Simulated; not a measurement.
# Y3C: which structure is lowest

Aim: relax 2 candidate structures of Y3C by the same steps and rank them by energy.

Computed with an electronic-structure code (DFT PBE, scalar-relativistic, plane waves, PAW, unless a step's input says otherwise).

4 further runs of the same task are left out: 1 that didn't finish, 3 set aside as unsound or not needed.

### Step 1. The starting structure

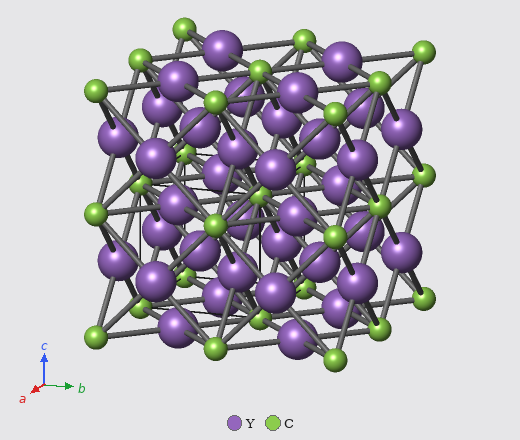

Start, viewed slightly off an axis; yttrium purple, carbon green. 2×2×2 cells are drawn. Atoms on the faces are drawn again on the opposite ones.

As a file:

```cif
data_structure
_symmetry_space_group_name_H-M 'Pm-3m'
_symmetry_Int_Tables_number 221
_cell_length_a 4.4093
_cell_length_b 4.4093
_cell_length_c 4.4093
_cell_angle_alpha 90.000
_cell_angle_beta 90.000
_cell_angle_gamma 90.000
_cell_volume 85.73
loop_
_atom_site_label
_atom_site_type_symbol
_atom_site_symmetry_multiplicity
_atom_site_Wyckoff_symbol
_atom_site_fract_x
_atom_site_fract_y
_atom_site_fract_z
_atom_site_occupancy
Y1 Y 3 c 0.00000 0.50000 0.50000 1
C1 C 1 a 0.00000 0.00000 0.00000 1
```

This is candidate A: Cu3Au (L1_2) type (Pm-3m, No. 221).

### Step 2. Quick check of gap, pressure and forces (candidate A)

The input, input.yaml:

```yaml
crystal:
  lattice:
    - [4.409295758, 0.0, 0.0]
    - [0.0, 4.409295758, 0.0]
    - [0.0, 0.0, 4.409295758]
  atoms:
    - { symbol: "Y", position: [0.0, 0.5, 0.5] }
    - { symbol: "Y", position: [0.5, 0.0, 0.5] }
    - { symbol: "Y", position: [0.5, 0.5, 0.0] }
    - { symbol: C, position: [0.0, 0.0, 0.0] }
basis:
  ecutwfc: 420
kpoints:
  mp_grid: { grid: [4, 4, 4] }
hamiltonian:
  xc: pbe
scf:
  occupations: { method: gaussian, width: 0.1 }
  lower_state_search: "off"
output:
  forces: true
  stress: true
  eigenvalues: true
```

Launch:

```
$ dft run input.yaml --threads 1 --pin off --max-ram 2560MiB --backend cpu --events-out ev --progress --plain --runs-dir out
```

The program printed, shortened:

```text
Warning: RAYON_NUM_THREADS=1 ignored (pool sized by the plan → 1); use --threads N
[...]
Pseudopotentials: kind: paw
Pseudopotential: Y, paw, valence charge 11, recommended cutoff 420 eV (normal), Y.paw
Pseudopotential: C, paw, valence charge 4, recommended cutoff 420 eV (normal), C.paw
Functional definition: PBE
[...]
Crystal: 4 atoms, lattice volume = 85.725 Å³
Basis set: ecut = 420 eV, 1743 PW (Γ), exchange–correlation on 60×60×60 points (8 copies of the dense FFT grid, shifted against one another)
Bands: 23, of which v1, the nominal top of the filled ones, is band 19 counted from 1 (18 counted from 0)
Symmetry: 48 space group operations
Space group: Pm-3m (ITA 221), of the structure as read, at distance tolerance 4.4e-5 Å
[...]
SCF converged after 7 iterations
Free energy (F): -11793.212397 eV
[...]
E sigma→0 (E₀):  -11793.188843 eV
Entropy (-TS):   -0.047109 eV (-11.777 meV/atom)
Fermi energy:    11.908667 eV
[...]
--- Forces (eV/Å), atoms counted from 1 ---
  atom   1  Y      0.00000000    -0.00000000    -0.00000000
  atom   2  Y      0.00000000    -0.00000000     0.00000000
  atom   3  Y      0.00000000     0.00000000     0.00000000
  atom   4  C     -0.00000000     0.00000000     0.00000000
[...]
--- Stress (GPa, compression-positive) ---
        0.714551       0.000000       0.000000
        0.000000       0.714551       0.000000
        0.000000       0.000000       0.714551
  P = ⅓ Tr σ = 0.7146 GPa (7.146 kbar)
--- Band table (eV; the first three rows and the last of 10) ---
[... band rows left out ...]
[...]
```

Wall time 1.8 s (1 thread of Arm Neoverse V1, shared host); peak memory 0.3 GiB.

From the probe: pressure 0.7 GPa, largest force 0.00 eV/Å, gap on this mesh none (metal). By this gap the next run takes a mesh of 10×10×10.

### Step 3. The relaxation (candidate A)

Edit input.yaml of step 2 so:

```diff
@@ -13,3 +13,3 @@
 kpoints:
-  mp_grid: { grid: [4, 4, 4] }
+  mp_grid: { grid: [10, 10, 10] }
 hamiltonian:
@@ -18,3 +18,2 @@
   occupations: { method: gaussian, width: 0.1 }
-  lower_state_search: "off"
 output:
@@ -23 +22,6 @@
   eigenvalues: true
+relax:
+  adjacent_minimum: "off"
+  f_tol: 0.01
+  max_steps: 80
+  cell: { stress_tol: 0.05 }
```

Launch:

```
$ dft run input.yaml --threads 1 --pin off --max-ram 2560MiB --backend cpu --events-out ev --progress --plain --runs-dir out
```

The program printed:

```text
Warning: RAYON_NUM_THREADS=1 ignored (pool sized by the plan → 1); use --threads N
Engine: dft, aarch64-unknown-linux-gnu
Pseudopotentials: kind: paw
Pseudopotential: Y, paw, valence charge 11, recommended cutoff 420 eV (normal), Y.paw
Pseudopotential: C, paw, valence charge 4, recommended cutoff 420 eV (normal), C.paw
Functional definition: PBE
  parameter kappa = 0.804
  parameter beta = 0.06672455060314922
  exchange = pbe_x(kappa = kappa, mu = beta*pi^2/3)
  correlation = pbe_c(beta = beta)
Crystal: 4 atoms, lattice volume = 85.725 Å³
Basis set: ecut = 420 eV, 1743 PW (Γ), exchange–correlation on 60×60×60 points (8 copies of the dense FFT grid, shifted against one another)
Bands: 23, of which v1, the nominal top of the filled ones, is band 19 counted from 1 (18 counted from 0)
Symmetry: 48 space group operations
Space group: Pm-3m (ITA 221), of the structure as read, at distance tolerance 4.4e-5 Å
k-points: 56 of 1000
Non-local potential: Y, projectors of the file, l = 0: 3, l = 1: 2, l = 2: 2, l = 3: 1
Non-local potential: C, projectors of the file, l = 0: 2, l = 1: 2, l = 2: 1
PAW form: soft (Blöchl's): semilocal exchange-correlation on the pseudo side does not see the compensation charge
PAW one-centre angular grid: Y, 590 points (default); XC on 64 Gauss nodes
PAW one-centre angular grid: C, 110 points (default); XC on 64 Gauss nodes
Initial density: superposition of atomic densities (neutral atoms: chi_scale 0, normalization atom), corrected by the library's trained network
Initial wavefunctions: pseudopotential atomic-orbital guess
Functional: x = pbe(κ = 0.804, μ = 0.2195149727645171), c = pbe(β = 0.06672455060314922)
SCF iter   1: F=—  HF=-11793.331617 eV  |F-HF|=—  |Δ(HF+E_count)|=         —  Δρ=3.10e-3  dr2=1.28e-2  ethr=1.77e-3  ⟨swp⟩=4.5  Hψ=5127  notcnv=0
preconditioner: auto → Kerker (q_TF=auto, 2.372 Å⁻¹)  [metal: Δε(μ)=0.011 eV  Ē_g=3.932 eV  σ=0.100 eV  W_gap=0.06  n_scr=18 (ndim 8)  ℏωp=14.5 eV  f_vac=0.000  D(μ)=4.61/eV (n_scr^D=32)]
SCF iter   2: F=—  HF=-11793.328602 eV  |F-HF|=—  |Δ(HF+E_count)|=   3.01e-3  Δρ=1.86e-3  dr2=5.34e-3  ethr=3.45e-5  ⟨swp⟩=2.3  Hψ=2297  notcnv=0
SCF iter   3: F=—  HF=-11793.327614 eV  |F-HF|=—  |Δ(HF+E_count)|=   9.89e-4  Δρ=3.65e-4  dr2=2.37e-4  ethr=1.44e-5  ⟨swp⟩=2.5  Hψ=1908  notcnv=0
SCF iter   4: F=—  HF=-11793.327570 eV  |F-HF|=—  |Δ(HF+E_count)|=   4.41e-5  Δρ=1.65e-4  dr2=1.75e-5  ethr=6.42e-7  ⟨swp⟩=2.0  Hψ=1593  notcnv=0
SCF iter   5: F=—  HF=-11793.327595 eV  |F-HF|=—  |Δ(HF+E_count)|=   2.57e-5  Δρ=6.59e-5  dr2=6.86e-6  ethr=4.73e-8  ⟨swp⟩=2.0  Hψ=1686  notcnv=0
SCF iter   6: F=—  HF=-11793.327595 eV  |F-HF|=—  |Δ(HF+E_count)|=   7.94e-7  Δρ=1.42e-5  dr2=1.22e-7  ethr=1.85e-8  ⟨swp⟩=2.0  Hψ=1549  notcnv=0
SCF iter   7: F=-11793.327595 eV  HF=-11793.327595 eV  |F-HF|=6.48e-10  |Δ(HF+E_count)|=   3.54e-8  Δρ=1.67e-6  dr2=1.52e-9  ethr=2.70e-10  ⟨swp⟩=4.8  Hψ=4183  notcnv=0
SCF 1 converged in 7 iterations: F = -11793.327595 eV  dr2 = 1.52e-9
relax step   1: F+E_penalty+E_count = -11793.32759458 eV  Δ(F+E_penalty+E_count) = +0.000e0 eV  max|allowed force component| = 1.727e-29 eV/Å  Δτ_max = 0.0000 Å  P = -0.149 GPa  Ω = 85.725 Å³  (7 SCF iters, dr2 threshold 1.00e-7 eV, accepted)
Crystal: 4 atoms, lattice volume = 85.329 Å³
Initial density: handed on by an earlier stage of this run
Initial wavefunctions: those handed on with the density
iter 1 solved again at ethr=2.51e-7 eV; its pass at ethr=3.10e-3 eV (dr2=9.29e-5 eV) is discarded
SCF iter   1: F=—  HF=-11793.327805 eV  |F-HF|=—  |Δ(HF+E_count)|=         —  Δρ=2.15e-4  dr2=9.65e-5  ethr=2.51e-7  ⟨swp⟩=2.0  Hψ=6807  notcnv=0
preconditioner: auto → Kerker (q_TF=auto, 2.374 Å⁻¹)  [metal: Δε(μ)=0.018 eV  Ē_g=3.939 eV  σ=0.100 eV  W_gap=0.10  n_scr=18 (ndim 8)  ℏωp=14.5 eV  f_vac=0.000  D(μ)=4.66/eV (n_scr^D=32)]
SCF iter   2: F=—  HF=-11793.327809 eV  |F-HF|=—  |Δ(HF+E_count)|=   4.30e-6  Δρ=1.20e-4  dr2=2.50e-5  ethr=2.51e-7  ⟨swp⟩=2.0  Hψ=1471  notcnv=0
SCF iter   3: F=—  HF=-11793.327804 eV  |F-HF|=—  |Δ(HF+E_count)|=   5.44e-6  Δρ=5.48e-5  dr2=8.99e-6  ethr=6.76e-8  ⟨swp⟩=2.5  Hψ=1712  notcnv=0
SCF iter   4: F=—  HF=-11793.327802 eV  |F-HF|=—  |Δ(HF+E_count)|=   2.13e-6  Δρ=1.45e-5  dr2=2.21e-7  ethr=2.43e-8  ⟨swp⟩=2.0  Hψ=1597  notcnv=0
SCF iter   5: F=-11793.327802 eV  HF=-11793.327802 eV  |F-HF|=1.38e-9  |Δ(HF+E_count)|=   3.59e-8  Δρ=2.46e-6  dr2=3.03e-9  ethr=1.50e-10  ⟨swp⟩=4.0  Hψ=4555  notcnv=0
SCF 2 converged in 5 iterations: F = -11793.327802 eV  dr2 = 3.03e-9
relax step   2: F+E_penalty+E_count = -11793.32780182 eV  Δ(F+E_penalty+E_count) = -2.072e-4 eV  max|allowed force component| = 4.996e-29 eV/Å  Δτ_max = 0.0000 Å  P = +0.098 GPa  Ω = 85.329 Å³  energy of the carried Pulay correction = +1.427e-4 eV  (5 SCF iters, dr2 threshold 5.55e-8 eV, accepted)
Crystal: 4 atoms, lattice volume = 85.485 Å³
iter 1 solved again at ethr=3.95e-8 eV; its pass at ethr=3.10e-3 eV (dr2=1.46e-5 eV) is discarded
SCF iter   1: F=—  HF=-11793.327776 eV  |F-HF|=—  |Δ(HF+E_count)|=         —  Δρ=8.51e-5  dr2=1.52e-5  ethr=3.95e-8  ⟨swp⟩=2.0  Hψ=6806  notcnv=0
preconditioner: auto → Kerker (q_TF=auto, 2.373 Å⁻¹)  [metal: Δε(μ)=0.019 eV  Ē_g=3.935 eV  σ=0.100 eV  W_gap=0.10  n_scr=18 (ndim 8)  ℏωp=14.5 eV  f_vac=0.000  D(μ)=4.67/eV (n_scr^D=32)]
SCF iter   2: F=—  HF=-11793.327794 eV  |F-HF|=—  |Δ(HF+E_count)|=   1.83e-5  Δρ=4.79e-5  dr2=3.90e-6  ethr=3.95e-8  ⟨swp⟩=2.0  Hψ=1471  notcnv=0
SCF iter   3: F=—  HF=-11793.327793 eV  |F-HF|=—  |Δ(HF+E_count)|=   9.25e-7  Δρ=2.17e-5  dr2=1.41e-6  ethr=1.05e-8  ⟨swp⟩=2.6  Hψ=1779  notcnv=0
SCF iter   4: F=—  HF=-11793.327793 eV  |F-HF|=—  |Δ(HF+E_count)|=   3.33e-7  Δρ=5.84e-6  dr2=3.57e-8  ethr=3.80e-9  ⟨swp⟩=2.0  Hψ=1597  notcnv=0
SCF iter   5: F=-11793.327793 eV  HF=-11793.327793 eV  |F-HF|=2.16e-10  |Δ(HF+E_count)|=   6.00e-9  Δρ=1.00e-6  dr2=5.04e-10  ethr=6.46e-11  ⟨swp⟩=4.0  Hψ=4397  notcnv=0
SCF 3 converged in 5 iterations: F = -11793.327793 eV  dr2 = 5.04e-10
relax step   3: F+E_penalty+E_count = -11793.32779292 eV  Δ(F+E_penalty+E_count) = +8.899e-6 eV  max|allowed force component| = 8.842e-30 eV/Å  Δτ_max = 0.0000 Å  P = -0.000 GPa  Ω = 85.485 Å³  energy of the carried Pulay correction = +8.627e-5 eV  (5 SCF iters, dr2 threshold 2.39e-8 eV, accepted)
Initial wavefunctions: pseudopotential atomic-orbital guess (no wavefunctions were taken with the density)
iter 1 solved again at ethr=6.75e-8 eV; its pass at ethr=3.10e-3 eV (dr2=2.50e-5 eV) is discarded
SCF iter   1: F=—  HF=-11793.327705 eV  |F-HF|=—  |Δ(HF+E_count)|=         —  Δρ=3.96e-6  dr2=4.22e-9  ethr=6.75e-8  ⟨swp⟩=3.3  Hψ=8960  notcnv=0
eigensolver tolerance schedule: the retry pair's looser diagonalisation over-reported the residual by 5914.50 of it (diagonalisation noise at 0.15 of the residual, at the tolerance the schedule requests for it); recorded, not acted on — ethr = c·dr2/N_el stays at c = 1.0e-1
SCF iter   2: F=—  HF=-11793.327726 eV  |F-HF|=—  |Δ(HF+E_count)|=   2.10e-5  Δρ=2.16e-6  dr2=8.03e-10  ethr=1.14e-11  ⟨swp⟩=2.6  Hψ=2520  notcnv=0
SCF iter   3: F=—  HF=-11793.327726 eV  |F-HF|=—  |Δ(HF+E_count)|=   2.01e-9  Δρ=1.06e-6  dr2=2.24e-10  ethr=2.17e-12  ⟨swp⟩=2.0  Hψ=1551  notcnv=0
SCF iter   4: F=-11793.327726 eV  HF=-11793.327726 eV  |F-HF|=1.82e-12  |Δ(HF+E_count)|=  5.73e-10  Δρ=8.11e-8  dr2=7.48e-12  ethr=1.00e-12  ⟨swp⟩=3.4  Hψ=4568  notcnv=0
SCF 4 converged in 4 iterations: F = -11793.327726 eV  dr2 = 7.48e-12
relax step   4: F+E_penalty+E_count = -11793.32772561 eV  Δ(F+E_penalty+E_count) = +6.732e-5 eV  max|allowed force component| = 8.875e-30 eV/Å  Δτ_max = 0.0000 Å  P = -0.002 GPa  Ω = 85.485 Å³  stress off target by 1.55e-3 GPa  SCF on the basis re-selected at this cell (its energy is not comparable with the rows above)  (4 SCF iters)
basis re-selected at this cell: Δ(F+E_penalty+E_count) = +6.732e-5 eV, ΔP = -0.001 GPa vs the last step (what re-selecting the basis moved, of the pressure what is left beyond the Pulay correction that the steps carried, after the strain that the cell walked since its last selection, with what the two solves' SCF thresholds leave and, on support functions, any second-order correction that the steps lacked; it is no measure of the basis error at this ecutwfc). This SCF's stress stands 1.55e-3 GPa from its target on what of the cell is left free (relax.cell.stress_tol is 5.00e-2 GPa) and its largest allowed force component is 8.87e-30 eV/Å (relax.f_tol is 1.00e-2 eV/Å): within both
SCF converged after 4 iterations
Free energy (F): -11793.327726 eV
Harris-Foulkes:  -11793.327726 eV  (|F-HF|=1.82e-12)
Internal energy: -11793.304374 eV  (E = F + TS)
E sigma→0 (E₀):  -11793.316050 eV
Entropy (-TS):   -0.023351 eV (-5.838 meV/atom)
Fermi energy:    11.972185 eV
--- Per-component energies (eV) ---
  E_band       = -250.778098
  E_kinetic    = 1005.373521
  E_local      = -1656.375626  (includes V_loc(G=0)·N_el)
  E_nonlocal   = 179.021319
  E_hartree    = 522.800157
  E_xc         = -569.202692
  E_vxc        = -658.625515  (∫ρ·V_xc dr)
  E_paw        = -8574.841052  (= ΣΔE_a)
  E_vpaw       = -165.772173  (= ΣTr[D̂ρ^β])
  E_aug_tail   = 0.000014  (compensation charges beyond the density's cutoff)
  E_ewald      = -2700.080015
  E_smearing   = -0.023351  (= −TS)
  E_closure    = 0.000000  (closes the sum)
  Σ components = -11793.327726   (vs F -11793.327726, Δ=0.00e0)
--- Forces (eV/Å), atoms counted from 1 ---
  atom   1  Y      0.00000000    -0.00000000     0.00000000
  atom   2  Y     -0.00000000    -0.00000000    -0.00000000
  atom   3  Y     -0.00000000    -0.00000000    -0.00000000
  atom   4  C     -0.00000000     0.00000000     0.00000000
  max |Σ_I F_I| component: 1.50e-29 eV/Å
--- Stress (GPa, compression-positive) ---
       -0.001549      -0.000000       0.000000
       -0.000000      -0.001549       0.000000
        0.000000       0.000000      -0.001549
  P = ⅓ Tr σ = -0.0015 GPa (-0.015 kbar)
--- Band table (eV; the first three rows and the last of 56) ---
  k-point 0: bands = ["-30.5588", "-30.2146", "-30.2146", "-11.1269", "-11.1269", "-11.1269", "-10.3140", "-10.3140", "-10.3140", "-9.8457", "-9.8457", "-9.8457", "2.6028", "8.1444", "10.7681", "10.7681", "10.9713", "10.9713", "10.9713", "11.3037", "11.3037", "11.3037", "12.3586"]
  k-point 1: bands = ["-30.5515", "-30.2222", "-30.2145", "-11.1098", "-11.1098", "-11.1021", "-10.3210", "-10.3210", "-10.3181", "-9.8843", "-9.8594", "-9.8594", "2.6505", "8.2450", "10.3356", "10.8047", "10.8047", "10.8887", "11.0108", "11.4556", "11.5280", "11.5280", "12.7850"]
  k-point 2: bands = ["-30.5304", "-30.2439", "-30.2141", "-11.0613", "-11.0613", "-11.0286", "-10.3434", "-10.3434", "-10.3286", "-9.9935", "-9.8947", "-9.8947", "2.7799", "8.4962", "9.6981", "10.5738", "10.5738", "11.1214", "11.2371", "11.7819", "11.9480", "11.9480", "13.5218"]
  k-point 55: bands = ["-30.3265", "-30.3265", "-30.3265", "-11.5891", "-11.0356", "-11.0356", "-11.0356", "-9.8885", "-9.8885", "-9.8885", "-9.8628", "-9.8628", "3.0009", "10.3121", "10.3121", "10.3121", "10.5609", "10.5609", "10.5609", "13.3822", "13.6622", "13.6622", "13.6622"]
--- Relaxed structure (3 steps of the walk, 3 accepted, 1 SCFs on fresh bases) ---
  F+E_penalty+E_count = -11793.32772561 eV   max|allowed force component| = 8.875e-30 eV/Å   (the final SCF, on the basis selected at the relaxed cell)
  cell:  # Å, volume = 85.4852 Å³
    - [4.405179822178062, 1.9259299443872356e-34, -6.419766481290786e-35]
    - [1.6049416203226964e-34, 4.405179822178062, -2.4074124304840445e-35]
    - [-9.629649721936178e-35, -2.4074124304840445e-35, 4.405179822178062]
  atoms:
    - { symbol: Y, position: [1.1374702089626806e-37, 0.5, 0.5] }
    - { symbol: Y, position: [0.5, 9.952864315875176e-38, 0.5] }
    - { symbol: Y, position: [0.5, 0.5, 6.113902368620547e-37] }
    - { symbol: C, position: [2.843675519900732e-36, -5.829534816225745e-37, -4.123329504512445e-37] }
```

It took 25 s on 1 thread of Arm Neoverse V1, shared host; peak memory 0.38 GiB.

Relaxation path:

```
step  E - E(step 1) (eV/cell)  largest force component (eV/Å)  pressure (GPa)  volume (Å³)
   1                   0.0000                          0.0000           -0.15        85.73
   2                  -0.0002                          0.0000            0.10        85.33
   3                  -0.0002                          0.0000            0.00        85.49
   4                  -0.0001                          0.0000            0.00        85.49
```

Step 1 is the start. Step 4 repeats the geometry before it on a plane-wave basis chosen anew for that cell, so its energy need not be comparable with the rows above.

|  | before | after | change |
| --- | --- | --- | --- |
| a (Å) | 4.409 | 4.405 | -0.1 % |
| b (Å) | 4.409 | 4.405 | -0.1 % |
| c (Å) | 4.409 | 4.405 | -0.1 % |
| volume (Å³/atom) | 21.43 | 21.37 | -0.3 % |
| shortest distance (Å) | 3.118 | 3.115 | -0.1 % |
| space group (0.01 Å) | Pm-3m | Pm-3m | same |

Forces and stress were held to the start's 48 operations: a distortion of lower symmetry was not tested.

### Step 4. Stability test: the unmoved cell on a coarse mesh (candidate A)

The input, input.yaml:

```yaml
crystal:
  lattice:
    - [4.4051798222, 0.0, 0.0]
    - [0.0, 4.4051798222, 0.0]
    - [0.0, 0.0, 8.8103596444]
  atoms:
    - { symbol: "Y", position: [0.0, 0.5, 0.25] }
    - { symbol: "Y", position: [0.0, 0.5, 0.75] }
    - { symbol: "Y", position: [0.5, 0.0, 0.25] }
    - { symbol: "Y", position: [0.5, 0.0, 0.75] }
    - { symbol: "Y", position: [0.5, 0.5, 0.0] }
    - { symbol: "Y", position: [0.5, 0.5, 0.5] }
    - { symbol: C, position: [0.0, 0.0, 0.5] }
    - { symbol: C, position: [0.0, 1.0, 1.0] }
basis:
  ecutwfc: 420
kpoints:
  mp_grid: { grid: [6, 6, 4] }
hamiltonian:
  xc: pbe
scf:
  occupations: { method: gaussian, width: 0.1 }
output:
  forces: true
  stress: true
  eigenvalues: true
```

Launch:

```
$ dft run input.yaml --threads 1 --pin off --max-ram 2560MiB --backend cpu --events-out ev --progress --plain --runs-dir out
```

The program printed, shortened:

```text
Warning: RAYON_NUM_THREADS=1 ignored (pool sized by the plan → 1); use --threads N
[...]
Pseudopotentials: kind: paw
Pseudopotential: Y, paw, valence charge 11, recommended cutoff 420 eV (normal), Y.paw
Pseudopotential: C, paw, valence charge 4, recommended cutoff 420 eV (normal), C.paw
Functional definition: PBE
[...]
Crystal: 8 atoms, lattice volume = 170.970 Å³
[...]
  atom   5  Y     -0.00000000    -0.00000000     0.00000000
  atom   6  Y      0.00000000    -0.00000000     0.00000000
  atom   7  C     -0.00000000     0.00000000     0.00000000
  atom   8  C     -0.00000000     0.00000000     0.00000000
[...]
--- Stress (GPa, compression-positive) ---
        0.113620       0.000000       0.000000
       -0.000000       0.113620       0.000000
        0.000000       0.000000      -0.268019
  P = ⅓ Tr σ = -0.0136 GPa (-0.136 kbar)
--- Band table (eV; the first three rows and the last of 30) ---
[...]
```

It took 14 s on 1 thread of Arm Neoverse V1, shared host; peak memory 0.47 GiB.

The cell is 2 times the relaxed one, so that distortions of longer period can show.

(Part 1 of 3 ends here.)
